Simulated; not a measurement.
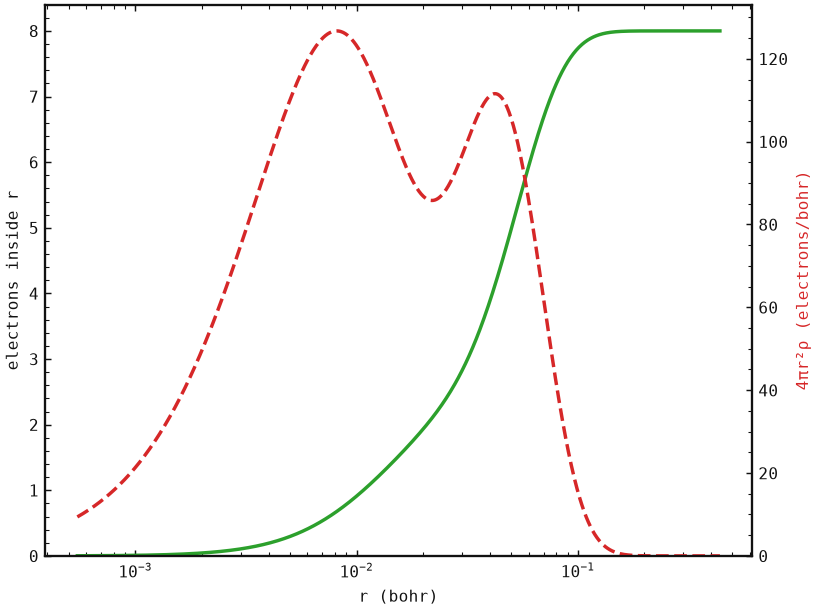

The U⁸⁴⁺ ion in the configuration [He] 2s2 2p4 (high spin). The calculation used the in-house radial solver at this level: scalar-relativistic Kohn-Sham, BLYP, spin-polarised, spherical densities, finite nucleus.

The plot shows the number of electrons inside radius r (solid) and the radial density 4πr²ρ (dashed).

### Read the plot.

The count levels off at 8 electrons. Half of them lie within 0.0411 bohr, 90 % within 0.0801 bohr and 99 % within 0.120 bohr. The radial density has a minimum at 0.0219 bohr, where the count stands at 2.1; this parts the shells that the density resolves.

Cost: the run behind this needed 0.08 s of wall time on one thread (processor not recorded).
